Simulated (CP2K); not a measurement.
**SbF2 (SMILES [F][Sb][F]): UHSE06-D4/TZV2P-MOLOPT-SCAN-GTH (core potential, admm exchange DEFAULT, admm type ADMMP, ngrids 5)**

Aim: the vertical ionisation energy of SbF2 at UHSE06-D4/TZV2P-MOLOPT-SCAN-GTH (core potential, admm exchange DEFAULT, admm type ADMMP, ngrids 5), from 2 runs. 

The calculation is run with CP2K 2026.2.

1 further run of the same task is left out (set aside as unsound or not needed).

**1. The structure to begin with**

The species is SbF2 (3 atoms), meant as a doublet with charge 0. SMILES: `[F][Sb][F]`. Geometry: a GFN2-xTB relaxation, a rough one for these elements and not checked as a minimum.

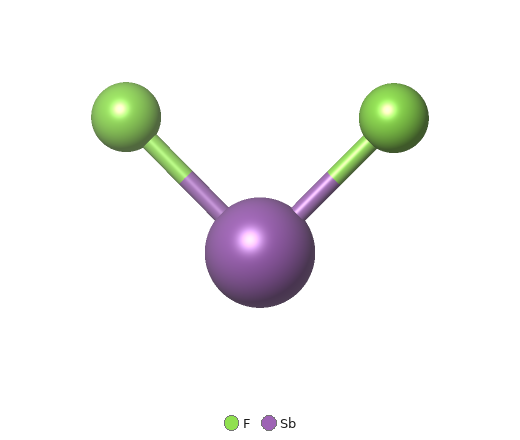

Viewed from a chosen angle; fluorine green, antimony purple.

**2. Energy and forces at UHSE06-D4/TZV2P-MOLOPT-SCAN-GTH (core potential, admm exchange DEFAULT, admm type ADMMP, ngrids 5)**

Contents of job.inp:

```
&GLOBAL
  PROJECT job
  RUN_TYPE ENERGY_FORCE
  PRINT_LEVEL MEDIUM
&END GLOBAL
&FORCE_EVAL
  METHOD QS
  &DFT
    BASIS_SET_FILE_NAME BASIS_MOLOPT_UZH
    BASIS_SET_FILE_NAME BASIS_ADMM_UZH
    POTENTIAL_FILE_NAME POTENTIAL_UZH
    MULTIPLICITY 2
    UKS T
    &QS
      METHOD GPW
      EPS_DEFAULT 1.0E-10
    &END QS
    ! plane-wave cutoff in Ry
    &MGRID
      CUTOFF 400
      REL_CUTOFF 40
      NGRIDS 5
    &END MGRID
    &POISSON
      PERIODIC NONE
      POISSON_SOLVER MULTIPOLE
    &END POISSON
    &SCF
      SCF_GUESS ATOMIC
      EPS_SCF 1.0E-06
      MAX_SCF 30
      &OT
        MINIMIZER DIIS
        PRECONDITIONER FULL_ALL
      &END OT
      &OUTER_SCF
        EPS_SCF 1.0E-06
        MAX_SCF 10
      &END OUTER_SCF
    &END SCF
    ! exchange and correlation
    &XC
      &XC_FUNCTIONAL
        &HYB_GGA_XC_HSE06
        &END HYB_GGA_XC_HSE06
      &END XC_FUNCTIONAL
      ! exact exchange
      &HF
        FRACTION 0.25
        &SCREENING
          EPS_SCHWARZ 1.0E-09
        &END SCREENING
        &INTERACTION_POTENTIAL
          POTENTIAL_TYPE SHORTRANGE
          OMEGA 0.11
        &END INTERACTION_POTENTIAL
        &MEMORY
          MAX_MEMORY 1050
        &END MEMORY
      &END HF
      &VDW_POTENTIAL
        POTENTIAL_TYPE PAIR_POTENTIAL
        &PAIR_POTENTIAL
          TYPE DFTD4
          REFERENCE_FUNCTIONAL HSE06
        &END PAIR_POTENTIAL
      &END VDW_POTENTIAL
    &END XC
    &AUXILIARY_DENSITY_MATRIX_METHOD
      ADMM_TYPE ADMMP
      EXCH_CORRECTION_FUNC DEFAULT
    &END AUXILIARY_DENSITY_MATRIX_METHOD
    &PRINT
      &MOMENTS
        PERIODIC F
        REFERENCE COM
        MAX_MOMENT 1
      &END MOMENTS
      &MO_CUBES
        NLUMO 5
        NHOMO -1
        WRITE_CUBE F
      &END MO_CUBES
      &HIRSHFELD OFF
      &END HIRSHFELD
    &END PRINT
  &END DFT
  ! atoms, cell and kinds
  &SUBSYS
    &CELL
      ABC 9.2 8.9 8
      PERIODIC NONE
    &END CELL
    &COORD
      UNIT bohr
      F     -1.6652834     2.1722024    -0.6917342
      Sb    -0.7680792    -1.5123856    -0.5785397
      F      2.4333625    -0.6598168     1.2702739
    &END COORD
    &TOPOLOGY
      &CENTER_COORDINATES
      &END CENTER_COORDINATES
    &END TOPOLOGY
    &KIND F
      BASIS_SET ORB TZV2P-MOLOPT-SCAN-GTH-q7
      BASIS_SET AUX_FIT admm-dzp-q7
      POTENTIAL GTH-PBE0-q7
    &END KIND
    &KIND Sb
      BASIS_SET ORB TZV2P-MOLOPT-SCAN-GTH-q5
      BASIS_SET AUX_FIT admm-dzp-q5
      POTENTIAL GTH-PBE0-q5
    &END KIND
  &END SUBSYS
  &PRINT
    &FORCES ON
    &END FORCES
  &END PRINT
&END FORCE_EVAL
```

On the command line:

```console
$ OMP_NUM_THREADS=1 cp2k.psmp -i job.inp > job.out 2>&1
```

Output (excerpt; [...] marks lines left out):

```text
CP2K| version string:                                       CP2K version 2026.2
[...]
 GLOBAL| Method name                                                        CP2K
[...]
 GLOBAL| Run type                                                   ENERGY_FORCE
[...]
 DFT| Spin unrestricted (spin-polarized) Kohn-Sham calculation               UKS
 DFT| Multiplicity                                                             2
[...]
 DFT| Charge                                                                   0
[...]
 FUNCTIONAL| HYB_GGA_XC_HSE06:
[...]
 QS| Method:                                                                 GPW
[...]
 QS| Density cutoff [a.u.]:                                                200.0
[...]
 QS| Relative density cutoff [a.u.]:                                        20.0
[...]
                             - Atoms:                                          3
[...]
                             - Spherical basis functions:                     87
[...]
 Number of electrons:                                                         10
[...]
     1 OT DIIS     0.15E+00   10.6     0.05743900       -53.0419740499 -5.30E+01
[...]
    18 OT DIIS     0.15E+00   10.1     0.00000089       -53.9174386402 -9.82E-10
  *** SCF run converged in    18 steps ***
[...]
  Overlap energy of the core charge distribution:               0.00000002220660
  Self energy of the core charge distribution:               -143.19622144132475
  Core Hamiltonian energy:                                     38.51166808018734
  Hartree energy:                                              61.33331207737748
  Exchange-correlation energy:                                 -8.44586593904181
  Hartree-Fock Exchange energy:                                -2.11908503100578
  Dispersion energy:                                           -0.00124640861867
  Total energy:                                               -53.91743864021959
[...]
                     Mulliken Population Analysis
 #  Atom  Element  Kind  Atomic population (alpha,beta) Net charge  Spin moment
       1     F        1         3.761634     3.738038    -0.499672     0.023595
       2     Sb       2         2.477485     1.524680     0.997834     0.952805
       3     F        1         3.760881     3.737281    -0.498162     0.023600
 # Total charge and spin       10.000000     9.000000     0.000000     1.000000
[...]
  Dipole moment [Debye]
    X= -0.1837398E+01 Y= -0.3632131E+01 Z= -0.1399903E+01  Total=      4.3044320
[...]
 WARNING : did not converge in ot_eigensolver
 number of iterations          299  exceeded maximum
 current gradient / target gradient   2.4386324725630296E-005  /    1.0000000000000001E-005
[...]
 WARNING : did not converge in ot_eigensolver
 number of iterations          299  exceeded maximum
 current gradient / target gradient   5.7613284786877164E-004  /    1.0000000000000001E-005
[...]
 HOMO - LUMO gap [eV] :    6.166939
[...]
 ENERGY| Total FORCE_EVAL ( QS ) energy [hartree]            -53.917438639850907
 FORCES| Atomic forces [hartree/bohr]
 FORCES|   Atom     x               y               z               |f|
 FORCES|      1  3.36139665E-03 -2.94217958E-02 -9.24802369E-04   2.96276275E-02
 FORCES|      2  2.10394495E-02  4.16755883E-02  1.61334883E-02   4.93943573E-02
 FORCES|      3 -2.47854621E-02 -6.50035031E-03 -1.55014922E-02   2.99477870E-02
 FORCES| Sum    -3.84615947E-04  5.75344219E-03 -2.92806293E-04
 FORCES| Total atomic force                                       5.77371302E-03
[...]
```

Run time: 3.3 min. Hardware: 1 thread of Arm Neoverse V1, shared host; peak memory 0.9 GiB.

**3. The singlet cation, same level**

Contents of job.inp:

```
&FORCE_EVAL
 METHOD QS
 &DFT
  BASIS_SET_FILE_NAME BASIS_MOLOPT_UZH
  BASIS_SET_FILE_NAME BASIS_ADMM_UZH
  POTENTIAL_FILE_NAME POTENTIAL_UZH
  CHARGE 1
  MULTIPLICITY 1
  &QS
   METHOD GPW
   EPS_DEFAULT 1.0E-10
  &END QS
  # real-space grids
  &MGRID
   CUTOFF 400
   REL_CUTOFF 40
   NGRIDS 5
  &END MGRID
  # no periodic images
  &POISSON
   PERIODIC NONE
   POISSON_SOLVER MULTIPOLE
  &END POISSON
  &SCF
   SCF_GUESS ATOMIC
   EPS_SCF 1.0E-06
   MAX_SCF 80
   ADDED_MOS 3
   &DIAGONALIZATION
    ALGORITHM STANDARD
   &END DIAGONALIZATION
   &MIXING
    METHOD DIRECT_P_MIXING
    ALPHA 0.4
   &END MIXING
  &END SCF
  &XC
   &XC_FUNCTIONAL
    &HYB_GGA_XC_HSE06
    &END HYB_GGA_XC_HSE06
   &END XC_FUNCTIONAL
   &HF
    FRACTION 0.25
    &SCREENING
     EPS_SCHWARZ 1.0E-09
     SCREEN_ON_INITIAL_P F
    &END SCREENING
    &INTERACTION_POTENTIAL
     POTENTIAL_TYPE SHORTRANGE
     OMEGA 0.11
    &END INTERACTION_POTENTIAL
    &MEMORY
     MAX_MEMORY 1050
    &END MEMORY
   &END HF
   &VDW_POTENTIAL
    POTENTIAL_TYPE PAIR_POTENTIAL
    &PAIR_POTENTIAL
     TYPE DFTD4
     REFERENCE_FUNCTIONAL HSE06
    &END PAIR_POTENTIAL
   &END VDW_POTENTIAL
  &END XC
  &AUXILIARY_DENSITY_MATRIX_METHOD
   ADMM_TYPE ADMMP
   EXCH_CORRECTION_FUNC DEFAULT
  &END AUXILIARY_DENSITY_MATRIX_METHOD
  &PRINT
   &MOMENTS
    PERIODIC F
    REFERENCE COM
    MAX_MOMENT 1
   &END MOMENTS
   &MO ON
    ENERGIES T
    OCCUPATION_NUMBERS T
    NDIGITS 6
    &EACH
     QS_SCF 0
    &END EACH
    ADD_LAST NUMERIC
   &END MO
   &HIRSHFELD OFF
   &END HIRSHFELD
  &END PRINT
 &END DFT
 &SUBSYS
  &CELL
   ABC [angstrom] 9.2 8.9 8
   PERIODIC NONE
  &END CELL
  &COORD
   UNIT bohr
   F     -1.6652834     2.1722024    -0.6917342
   Sb    -0.7680792    -1.5123856    -0.5785397
   F      2.4333625    -0.6598168     1.2702739
  &END COORD
  &TOPOLOGY
   &CENTER_COORDINATES
   &END CENTER_COORDINATES
  &END TOPOLOGY
  &KIND F
   BASIS_SET ORB TZV2P-MOLOPT-SCAN-GTH-q7
   BASIS_SET AUX_FIT admm-dzp-q7
   POTENTIAL GTH-PBE0-q7
  &END KIND
  &KIND Sb
   BASIS_SET ORB TZV2P-MOLOPT-SCAN-GTH-q5
   BASIS_SET AUX_FIT admm-dzp-q5
   POTENTIAL GTH-PBE0-q5
  &END KIND
 &END SUBSYS
 # extra output
 &PRINT
  &FORCES ON
  &END FORCES
 &END PRINT
&END FORCE_EVAL
&GLOBAL
 PROJECT_NAME job
 RUN_TYPE ENERGY_FORCE
 PRINT_LEVEL MEDIUM
&END GLOBAL
```

On the command line:

```console
$ OMP_NUM_THREADS=1 cp2k.psmp job.inp > job.out
```

Output (excerpt; [...] marks lines left out):

```text
CP2K| version string:                                       CP2K version 2026.2
[...]
 GLOBAL| Method name                                                        CP2K
[...]
 GLOBAL| Run type                                                   ENERGY_FORCE
[...]
 DFT| Spin restricted Kohn-Sham (RKS) calculation                            RKS
 DFT| Multiplicity                                                             1
[...]
 DFT| Charge                                                                   1
[...]
 FUNCTIONAL| HYB_GGA_XC_HSE06:
[...]
 QS| Method:                                                                 GPW
[...]
 QS| Density cutoff [a.u.]:                                                200.0
[...]
 QS| Relative density cutoff [a.u.]:                                        20.0
[...]
                             - Atoms:                                          3
[...]
                             - Spherical basis functions:                     87
[...]
 Number of electrons:                                                         18
[...]
     1 P_Mix/Diag. 0.40E+00    4.7     1.60439941       -52.5511731781 -5.26E+01
[...]
    16 DIIS/Diag.  0.14E-06    4.2     0.00000016       -53.5772478647 -2.93E-12
  *** SCF run converged in    16 steps ***
[...]
  Overlap energy of the core charge distribution:               0.00000002220660
  Self energy of the core charge distribution:               -143.19622144132475
  Core Hamiltonian energy:                                     38.02920564909904
  Hartree energy:                                              61.81612377624437
  Exchange-correlation energy:                                 -8.17845585747789
  Hartree-Fock Exchange energy:                                -2.04684324886993
  Dispersion energy:                                           -0.00105676457589
  Total energy:                                               -53.57724786469846
[...]
                     Mulliken Population Analysis
 #  Atom  Element  Kind  Atomic population                           Net charge
       1     F        1          7.354643                             -0.354643
       2     Sb       2          3.291612                              1.708388
       3     F        1          7.353746                             -0.353746
 # Total charge                             18.000000                  1.000000
[...]
 ENERGY| Total FORCE_EVAL ( QS ) energy [hartree]            -53.577247864698464
[...]
```

Run time: 74 s. Hardware: 1 thread of Arm Neoverse V1, shared host; peak memory 0.69 GiB.

**4. Summary of results**

Level: UHSE06-D4/TZV2P-MOLOPT-SCAN-GTH (core potential, admm exchange DEFAULT, admm type ADMMP, ngrids 5).

| quantity | value |
| --- | --- |
| doublet SbF2: total energy | -53.91744 Eh |
| doublet SbF2: dipole moment | 4.30 D |
| doublet SbF2: HOMO energy (highest over α and β) | -6.37 eV |
| doublet SbF2: LUMO energy (lowest over α and β) | -3.63 eV |
| doublet SbF2: dispersion energy | -3.27 kJ/mol |
| doublet SbF2: ⟨S²⟩ | 0.755 |
| singlet cation: total energy | -53.57725 Eh |
| singlet cation: HOMO energy | -16.86 eV |
| singlet cation: LUMO energy | -12.02 eV |
| singlet cation: HOMO–LUMO gap | 4.84 eV |
| singlet cation: dispersion energy | -2.77 kJ/mol |
| singlet cation: largest force on an atom | 4.065 eV/Å |
| vertical ionisation energy (to the singlet cation) | 9.257 eV |

**Reading.** The vertical ionisation energy comes to 9.26 eV (213 kcal/mol). Only the singlet of the ionised species was computed; a triplet could lie lower.
